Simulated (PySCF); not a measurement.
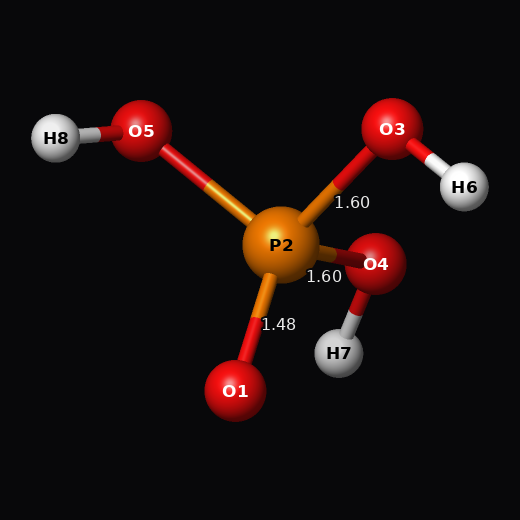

The numbers beside the sticks are distances in Å. Sticks don't show bond order. The geometry was computed by an optimisation with PBE0-D3(BJ)/def2-SVP. No frequency run is at hand to confirm it as a minimum.

Q: Assign a bond order to each marked bond.

A: O1–P2 double; P2–O3 single; P2–O4 single.

Q: Write the SMILES.

A: O=P(O)(O)O

The PBE0-D3(BJ)/def2-SVP geometry optimisation behind this (8 atoms in its input) took 16 s on one thread (processor not recorded).
